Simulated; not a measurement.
# States layer by layer in four layers of arsenene

The density of states of four layers of arsenene, projected onto the atoms of each layer (LDA, 18 × 18 k-points in the plane). Symbols along the top name the layers, the dashed line is the Fermi level. The brightest or darkest 1 % of values share one colour.

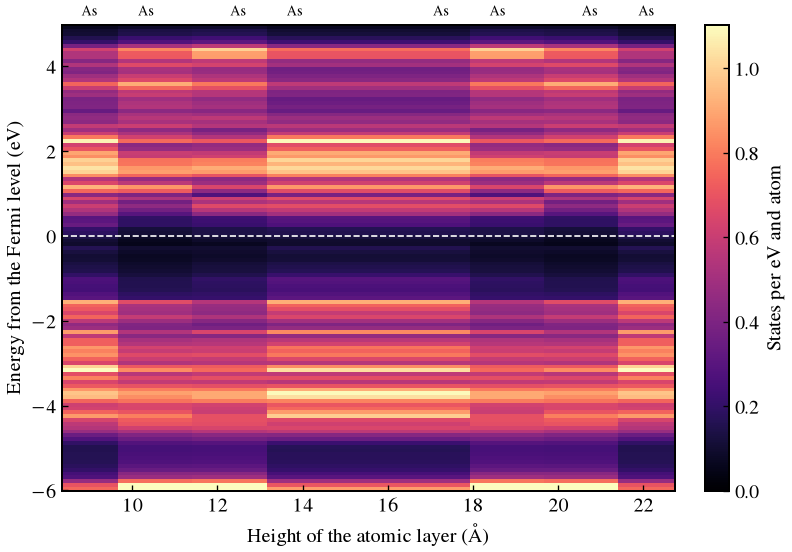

Within 1 eV of the Fermi level the lowest layer holds 0.27 states per eV and atom, the topmost 0.27 and the middle one 0.27. The sheet is a model: the run doesn't tell whether it can be made.

Values given without a source come from calculations.

Run time: 59 s on 8 threads of Arm Neoverse N1, shared host (SCF, bands and DOS, LDA, As, 8 atoms, k-mesh 18×18×1, cutoff 420 eV).
